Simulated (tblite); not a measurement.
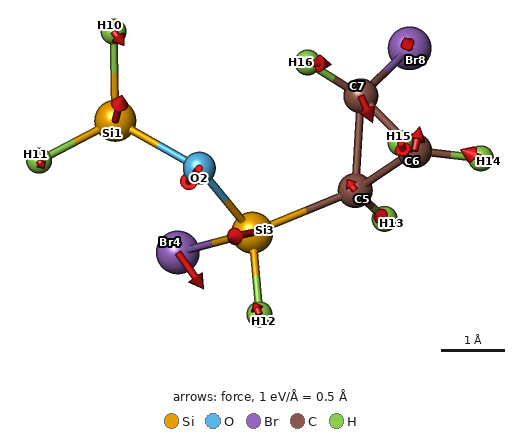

Starting geometry of C3H8Br2OSi2 with the computed forces as red arrows. The picture is a ball-and-stick view, seen face on.

Method: tblite 0.8.0, GFN2-xTB geometry optimisation, gas phase. 

What follows when this structure is relaxed?

Answer. It isn't relaxed: the largest force vector, on the O atom, is 2.95 eV/Å. The final displacements follow the starting forces only in part (cosine between the two patterns 0.61). After 52 geometry steps the energy has fallen by 28.6 kcal/mol. A Br atom moves most after the best rigid fit: 0.97 Å. By element the largest moves are Br 0.97 Å, O 0.74 Å, H 0.74 Å, Si 0.23 Å, C 0.11 Å. Some distances before and after: Br–Si 3.171 → 4.130 Å, Si–Si 2.851 → 3.190 Å, O–Si 1.705 → 1.604 Å, O–Si 1.735 → 1.638 Å. Bond angles that change, for instance: Si–O–Si 111.9° → 159.6°, C–C–Br 111.8° → 119.5°, H–Si–H 106.0° → 113.4°. Among other motions, torsion angles change about C–Si by about 25°, O–Si by about 20°. The run took 1 s on 1 thread of Arm Neoverse N1, with other jobs on the host.
